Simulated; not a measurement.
## Single-point calculation, with input and output: Ge$_{3}$Si

The run: single-point calculation of Ge$_{3}$Si (P-4m2, 4 atoms in the cell). Method and program: DFT, LDA, plane waves, PAW, no spin polarisation.

The structure was built on a prototype by a generator. The geometry comes from this level: r2SCAN. It belongs to a series of runs on one base structure; here: drawn settings. Figures and captions count atoms from 1; the log counts them from 0 in places.

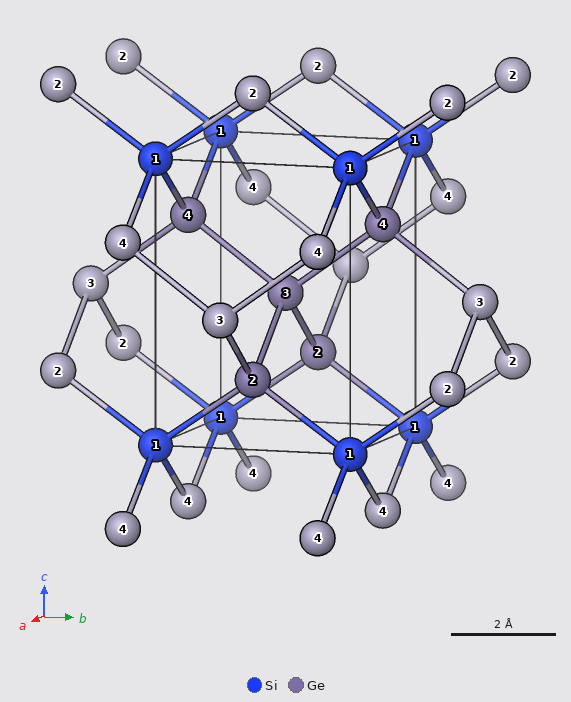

*The structure (ball-and-stick view of the cell of the calculation, seen slightly off an axis; neighbours outside the cell are drawn fainter; atoms are numbered from 1 in the order of the input). An atom can appear more than once, as a periodic image.*

Near neighbours in the periodic cell (some may lie outside the picture): Si has 4 Ge at 2.41 Å; Ge has 2 Ge at 2.45 Å and 2 Si at 2.41 Å; Ge has 4 Ge at 2.45 Å.

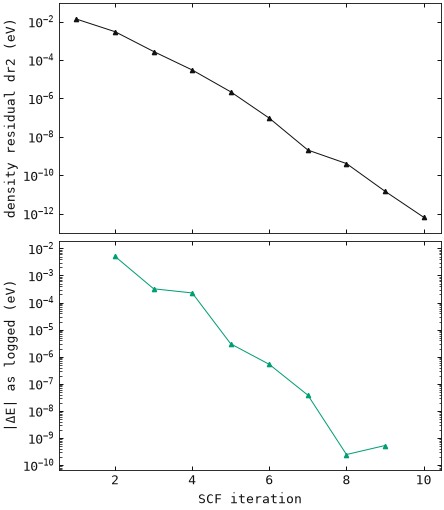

*Convergence of the self-consistent field: density residual dr2 and size of the energy change against the SCF iteration.*

The residual falls at every step.

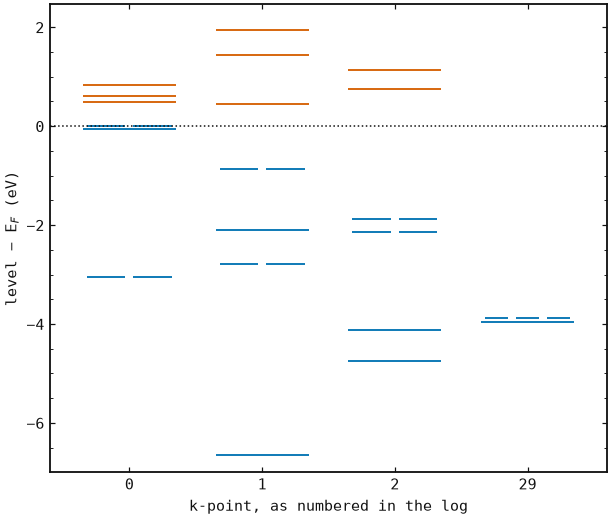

*Kohn–Sham levels near the Fermi level (dotted) at the few k-points that the log prints; levels within 0.02 eV of each other stand side by side.*

Among these points the highest filled and lowest empty levels are 0.45 eV apart; the gap on the full mesh, 0.15 eV, has an edge at a point that isn't printed.

These pictures come from the run below.

The input
```yaml
crystal:
  lattice:
    - [3.9699077036, 0.0, 0.0]
    - [0.0, 3.9699077036, 0.0]
    - [0.0, 0.0, 5.5939547077]
  atoms:
    - { symbol: Si, position: [0.0, 0.0, 0.0] }
    - { symbol: Ge, position: [0.0, 0.5, 0.2442925745] }
    - { symbol: Ge, position: [0.5, 0.5, 0.5] }
    - { symbol: Ge, position: [0.5, 0.0, 0.7557074255] }
kpoints:
  mp_grid: { grid: [6, 6, 4] }
hamiltonian:
  xc: lda
scf:
  occupations: { method: fixed }
output:
  optics:
    e_range: [0.5, 6]
    de: 0.2
    sigma: 0.25
    scissors: 0
    scheme: fermi_dirac
    bands: { spectra_wanted_up_to: 6 }
```

Command:
```bash
dft run input.yaml --threads 4 --pin off --max-ram 3686MiB --backend cpu --events-out ev --progress --plain --runs-dir out
```

Output
```
Engine: dft, aarch64-unknown-linux-gnu
Pseudopotentials: kind: paw
Pseudopotential: Si, paw, valence charge 4, recommended cutoff 420 eV (normal), Si.paw
Pseudopotential: Ge, paw, valence charge 14, recommended cutoff 420 eV (normal), Ge.paw
Functional definition: SPW92
  exchange = slater_x
  correlation = pw_c
Crystal: 4 atoms, lattice volume = 88.162 Å³
Basis set: ecut = 420 eV, 1715 PW (Γ)
Bands: 28, of which v1, the nominal top of the filled ones, is band 23 counted from 1 (22 counted from 0)
Symmetry: 8 space group operations
Space group: P-4m2 (ITA 115), of the structure as read, at distance tolerance 4.5e-5 Å
k-points: 30 of 144 (time reversal used)
Non-local potential: Si, projectors of the file, l = 0: 2, l = 1: 2, l = 2: 2
Non-local potential: Ge, projectors of the file, l = 0: 2, l = 1: 2, l = 2: 3, l = 3: 1
PAW form: soft (Blöchl's): semilocal exchange-correlation on the pseudo side does not see the compensation charge
PAW frozen core: Si, regenerated for the run's functional, and the local potential with it (the file was generated under x = pbe(κ = 0.804, μ = 0.2195149727645171), c = pbe(β = 0.06672455060314922))
PAW frozen core: Ge, regenerated for the run's functional, and the local potential with it (the file was generated under x = pbe(κ = 0.804, μ = 0.2195149727645171), c = pbe(β = 0.06672455060314922))
PAW one-centre angular grid: Si, 110 points (default); XC on 64 Gauss nodes
PAW one-centre angular grid: Ge, 590 points (default); XC on 64 Gauss nodes
Initial density: superposition of atomic densities (neutral atoms: chi_scale 0, normalization atom), corrected by the library's trained network
Initial wavefunctions: pseudopotential atomic-orbital guess
Functional: x = slater, c = lda
SCF iter   1: F=—  HF=-13255.738906 eV  |F-HF|=—  |Δ(HF+E_count)|=         —  Δρ=4.82e-3  dr2=1.35e-2  ethr=1.77e-3  ⟨swp⟩=4.6  Hψ=3095  notcnv=0  defer=79
preconditioner: auto → Resta (q_TF=auto, 2.448 Å⁻¹)  ε∞=2.6  [insulator: Δε(μ)=0.141 eV  Ē_g=21.007 eV  n_scr=20 (ndim 8)  ℏωp=26.8 eV  f_vac=0.032  ε∞_Penn≈2.6]
SCF iter   2: F=—  HF=-13255.733848 eV  |F-HF|=—  |Δ(HF+E_count)|=   5.06e-3  Δρ=2.68e-3  dr2=2.98e-3  ethr=2.92e-5  ⟨swp⟩=2.0  Hψ=1155  notcnv=0  defer=88
SCF iter   3: F=—  HF=-13255.733525 eV  |F-HF|=—  |Δ(HF+E_count)|=   3.23e-4  Δρ=5.80e-4  dr2=2.77e-4  ethr=6.49e-6  ⟨swp⟩=2.0  Hψ=1562  notcnv=0  defer=88
SCF iter   4: F=—  HF=-13255.733298 eV  |F-HF|=—  |Δ(HF+E_count)|=   2.27e-4  Δρ=1.91e-4  dr2=3.02e-5  ethr=6.01e-7  ⟨swp⟩=2.0  Hψ=1556  notcnv=0  defer=88
SCF iter   5: F=—  HF=-13255.733301 eV  |F-HF|=—  |Δ(HF+E_count)|=   2.99e-6  Δρ=3.92e-5  dr2=2.19e-6  ethr=6.56e-8  ⟨swp⟩=1.3  Hψ=820  notcnv=0  defer=31
SCF iter   6: F=—  HF=-13255.733301 eV  |F-HF|=—  |Δ(HF+E_count)|=   5.23e-7  Δρ=1.08e-5  dr2=9.29e-8  ethr=4.77e-9  ⟨swp⟩=3.0  Hψ=1500  notcnv=0  defer=30
SCF iter   7: F=—  HF=-13255.733301 eV  |F-HF|=—  |Δ(HF+E_count)|=   3.81e-8  Δρ=1.85e-6  dr2=2.03e-9  ethr=2.02e-10  ⟨swp⟩=2.0  Hψ=1468  notcnv=0  defer=30
SCF iter   8: F=—  HF=-13255.733301 eV  |F-HF|=—  |Δ(HF+E_count)|=  2.46e-10  Δρ=7.12e-7  dr2=4.03e-10  ethr=4.40e-12  ⟨swp⟩=2.0  Hψ=1500  notcnv=0  defer=30
SCF iter   9: F=—  HF=-13255.733301 eV  |F-HF|=—  |Δ(HF+E_count)|=  5.29e-10  Δρ=1.48e-7  dr2=1.45e-11  ethr=1.00e-12  ⟨swp⟩=2.0  Hψ=1500  notcnv=0  defer=30
SCF iter  10: F=-13255.733301 eV  HF=-13255.733301 eV  |F-HF|=3.64e-12  |Δ(HF+E_count)|=    0.00e0  Δρ=2.15e-8  dr2=6.46e-13  ethr=1.00e-12  ⟨swp⟩=7.4  Hψ=2776  notcnv=0
SCF 1 converged in 10 iterations: F = -13255.733301 eV  dr2 = 6.46e-13
  greatest PAW one-centre occupation: 0.998 electrons in one spin orbital (limit 2), on the Ge atom at site 2 (counted from 0), in its partial waves of l = 2
NSCF: frozen V_eff on 30 k-points
Optics k sum: 0 of 30 k-points
Optics k sum: 2 of 30 k-points
Optics k sum: 3 of 30 k-points
Optics k sum: 5 of 30 k-points
Optics k sum: 6 of 30 k-points
Optics k sum: 8 of 30 k-points
Optics k sum: 9 of 30 k-points
Optics k sum: 11 of 30 k-points
Optics k sum: 12 of 30 k-points
Optics k sum: 14 of 30 k-points
Optics k sum: 15 of 30 k-points
Optics k sum: 17 of 30 k-points
Optics k sum: 18 of 30 k-points
Optics k sum: 20 of 30 k-points
Optics k sum: 21 of 30 k-points
Optics k sum: 23 of 30 k-points
Optics k sum: 24 of 30 k-points
Optics k sum: 26 of 30 k-points
Optics k sum: 27 of 30 k-points
Optics k sum: 29 of 30 k-points
Optics k sum: 30 of 30 k-points
Optics k sum: 0 of 30 k-points
Optics k sum: 2 of 30 k-points
Optics k sum: 3 of 30 k-points
Optics k sum: 5 of 30 k-points
Optics k sum: 6 of 30 k-points
Optics k sum: 8 of 30 k-points
Optics k sum: 9 of 30 k-points
Optics k sum: 11 of 30 k-points
Optics k sum: 12 of 30 k-points
Optics k sum: 14 of 30 k-points
Optics k sum: 15 of 30 k-points
Optics k sum: 17 of 30 k-points
Optics k sum: 18 of 30 k-points
Optics k sum: 20 of 30 k-points
Optics k sum: 21 of 30 k-points
Optics k sum: 23 of 30 k-points
Optics k sum: 24 of 30 k-points
Optics k sum: 26 of 30 k-points
Optics k sum: 27 of 30 k-points
Optics k sum: 29 of 30 k-points
Optics k sum: 30 of 30 k-points
output.optics: what the bands over the 39 summed would add to eps1, eps2 and the energy-loss function is held between a lower and an upper bound (5 Lanczos steps). eps1, eps2 and their loss function (loss_summed_bands) are given on every row as the summed bands alone make them. Along an axis, on a row where the two bounds hold the loss function to about 1 % of the greater of itself and 0.5 % of |1/eps|, its cell (loss_completed) is given, with the completed eps1 and eps2 that it is formed of (a cell that is left empty reads nan in the table and null in the record). The two bounds hold it so along every axis on all 28 rows up to 6.000 eV. The run works to bound the rows up to 6.000 eV and no higher ones: a peak of the loss function over that energy may be left empty with no warning. To have the run work for it, set output.optics.bands.spectra_wanted_up_to to a higher energy. perfect_screening_sum, loss_f_sum_n_eff and, beside carriers, perfect_screening_limit are those of loss_summed_bands: over the bounded function the two sums would run over rows that are not all bounded, and lack what the bands left out lay past the top of the energy grid. Bounded is said of the bands left out alone, which are those that the basis at basis.ecutwfc holds: it says nothing of that cutoff, of the k-point mesh, of what the sum inside its cells errs by (eps2_relative_error), of the factors of all_electron_strengths, nor of how far the SCF is converged. The bands left out are taken at the k-points, and what their mean over the points' cells stands off that by is in neither bound: the run's estimate of it, which the test of a row counts in, is 0.01 % of |eps| at the most among the values given; where the mean stood off by over 0.5 % the points' spread read 0.1 to 3 times that
SCF converged after 10 iterations
Free energy (F): -13255.733301 eV
Harris-Foulkes:  -13255.733301 eV  (|F-HF|=3.64e-12)
Internal energy: -13255.733301 eV  (E = F + TS)
E sigma→0 (E₀):  -13255.733301 eV
Fermi energy:    7.723862 eV
--- Per-component energies (eV) ---
  E_band       = -471.912433
  E_kinetic    = 376.166081
  E_local      = -7847.295913  (includes V_loc(G=0)·N_el)
  E_nonlocal   = 1292.229355
  E_hartree    = 3452.418810
  E_xc         = -280.496040
  E_vxc        = -242.649143  (∫ρ·V_xc dr)
  E_paw        = -6310.673475  (= ΣΔE_a)
  E_vpaw       = -955.201320  (= ΣTr[D̂ρ^β])
  E_aug_tail   = 0.000899  (compensation charges beyond the density's cutoff)
  E_ewald      = -3943.892328
  E_core_change = 5.809309  (= ΣΔE_core)
  E_smearing   = -0.000000  (= −TS)
  E_closure    = -0.000000  (closes the sum)
  Σ components = -13255.733301   (vs F -13255.733301, Δ=0.00e0)
--- Band table (eV; the first three rows and the last of 30) ---
  k-point 0: bands = ["-17.0780", "-17.0780", "-17.0302", "-17.0145", "-16.9823", "-16.8975", "-16.8970", "-16.8970", "-16.8954", "-16.8732", "-16.8179", "-16.8133", "-16.8096", "-16.7707", "-16.7707", "-4.8825", "-1.1455", "-0.6967", "4.6831", "4.6831", "7.6739", "7.7239", "7.7239", "8.2164", "8.3387", "8.5496", "10.2418", "10.2418"]
  k-point 1: bands = ["-17.0782", "-17.0782", "-17.0305", "-17.0145", "-16.9818", "-16.8983", "-16.8961", "-16.8961", "-16.8941", "-16.8745", "-16.8171", "-16.8136", "-16.8094", "-16.7715", "-16.7715", "-4.6272", "-2.5973", "1.0757", "4.9417", "4.9417", "5.6174", "6.8663", "6.8663", "8.1695", "9.1682", "9.6780", "10.2798", "11.4131"]
  k-point 2: bands = ["-17.0783", "-17.0783", "-17.0307", "-17.0145", "-16.9813", "-16.8978", "-16.8952", "-16.8952", "-16.8942", "-16.8758", "-16.8163", "-16.8136", "-16.8095", "-16.7724", "-16.7724", "-3.9932", "-3.7058", "2.9794", "3.5989", "5.5800", "5.5800", "5.8431", "5.8431", "8.4679", "8.8545", "10.4739", "10.6162", "13.2929"]
  k-point 29: bands = ["-17.0903", "-17.0541", "-17.0541", "-16.9808", "-16.9529", "-16.9021", "-16.8858", "-16.8826", "-16.8826", "-16.8765", "-16.8765", "-16.8403", "-16.7871", "-16.7871", "-16.7536", "-1.0678", "-1.0678", "-0.9687", "-0.1931", "3.7694", "3.8436", "3.8499", "3.8499", "11.9558", "11.9558", "12.1736", "12.1804", "12.3365"]
```

File optics_head.txt
```
# E[eV]	eps2_xx	eps2_yy	eps2_zz	eps2_xy	eps2_xz	eps2_yz	eps1_xx	eps1_yy	eps1_zz	eps1_xy	eps1_xz	eps1_yz	loss_summed_bands_xx	loss_summed_bands_yy	loss_summed_bands_zz	eps1_completed_xx	eps1_completed_yy	eps1_completed_zz	eps2_completed_xx	eps2_completed_yy	eps2_completed_zz	loss_completed_xx	loss_co
# format = dft-optics/6
# eps_inf(xx yy zz) = 20.055679 20.055679 19.731186
# eps_inf_bands = all
# eps_inf_summed_bands(xx yy zz) = 19.977201 19.977201 19.653215
# eps_inf_completed(xx yy zz) = 20.055679 20.055679 19.731186
# k_sum = mesh_cells
# eps2_relative_error = 0.0021
# eps_inf_relative_error = 0.0043
# f_sum_n_eff(xx yy zz) = 16.387489 16.387489 16.405347 of n_electrons = 46.000000
# f_sum_n_eff_momentum_only(xx yy zz) = 15.692041 15.692041 15.704629
# loss_f_sum_n_eff(xx yy zz) = 16.391721 16.391721 16.409468
# perfect_screening_sum(xx yy zz) = 0.949943 0.949943 0.949118
# perfect_screening_sum_on_rows(xx yy zz) = 0.949946 0.949946 0.949119
# the maxima of the summed bands' own loss function (the loss_summed_bands columns) are measured between the rows too: peak_sampling_summed_bands says what part of their heights the rows count for, and missed_extrema_summed_bands lists those of which they count for under four fifths, the half width
# peak_sampling_summed_bands_xx(least_part_sampled least_sampled_at_ev n_extrema n_missed) = none
# peak_sampling_summed_bands_yy(least_part_sampled least_sampled_at_ev n_extrema n_missed) = none
# peak_sampling_summed_bands_zz(least_part_sampled least_sampled_at_ev n_extrema n_missed) = none
# peak_sampling_completed and missed_extrema_completed say the same of the loss function that is bounded in the bands left out (the loss_completed columns), of its maxima between two points that are bounded alone
# peak_sampling_completed_xx(least_part_sampled least_sampled_at_ev n_extrema n_missed) = none
# peak_sampling_completed_yy(least_part_sampled least_sampled_at_ev n_extrema n_missed) = none
# peak_sampling_completed_zz(least_part_sampled least_sampled_at_ev n_extrema n_missed) = none
# n_bands = 39
# n_bands_set_by = photon_energy
# the loss_summed_bands columns' heights are not shown to be converged in n_bands (drawn for output.optics.bands)
# valid_up_to_ev = 9.160991
# least_direct_gap_ev = 4.925213e-1 at k(fractional) = 0.000000 0.000000 0.000000, k_point = 0, channel = 0, bands = 22 23 (counted from 0)
# evaluated_top_ev = 44.400000
# all_electron_strengths = true
# band_completion = completed
# the eps1, eps2 and loss_summed_bands columns, and eps_inf_summed_bands or eps1_interband_at_0, are the summed bands' own on every row. eps_inf is eps_inf_completed where that is given along all three axes. loss_summed_bands is the loss function of that eps1 and eps2 (beside carriers the total's).
# response = whole
# tolerance = 0.01
# method = lanczos_chains
# lanczos_steps = 5
# chains_run = together
# ended_by = wanted_rows_settled
# boundable_up_to_ev = 9.910991
# wanted_up_to_ev = 6.000000
# the run works to bound the rows up to wanted_up_to_ev and no higher ones, so that a peak of the completed columns over that energy may read nan with no warning: a higher spectra_wanted_up_to under output.optics.bands (a deck at auto types it in the place of auto) has the run work for it too
# change_inside_cells = 0.0001 (estimated)
# the bands left out are taken at the k-points, and what their mean over the points' cells stands off that by is in neither bound: this much, as a part of |eps| at the most among the values given, which the test of a row counts in (under method = linear_solves it holds an estimate of how far a sum a
# bound_at_0(xx yy zz) = bounded bounded bounded
# rows_by_bound_xx(bounded bounds_too_wide limited_by_band_error limited_by_mesh_spread above_boundable_range not_finite) = 28 0 0 0 0 0
# rows_by_bound_yy(bounded bounds_too_wide limited_by_band_error limited_by_mesh_spread above_boundable_range not_finite) = 28 0 0 0 0 0
# rows_by_bound_zz(bounded bounds_too_wide limited_by_band_error limited_by_mesh_spread above_boundable_range not_finite) = 28 0 0 0 0 0
# bounded_ranges_ev_xx = 0.600000-6.000000
# bounded_ranges_ev_yy = 0.600000-6.000000
# bounded_ranges_ev_zz = 0.600000-6.000000
```

Results in brief

```json
{"quantity": "outcome", "value": "converged"}
{"quantity": "space group (tolerance 0.01 Å)", "value": "P-4m2 (115)"}
{"quantity": "electrons treated", "value": "46"}
{"quantity": "free energy", "value": "−13255.7333 eV"}
{"quantity": "Fermi energy", "value": "7.724 eV"}
{"quantity": "gap on the k-point mesh", "value": "0.15 eV"}
{"quantity": "hardware", "value": "4 threads of Arm Neoverse V2, 24 GiB of memory available, shared host"}
{"quantity": "wall time", "value": "18 s (CPU time 71 s)"}
{"quantity": "peak memory", "value": "0.76 GiB"}
```

Settings chosen away from the usual ones: drawn settings.
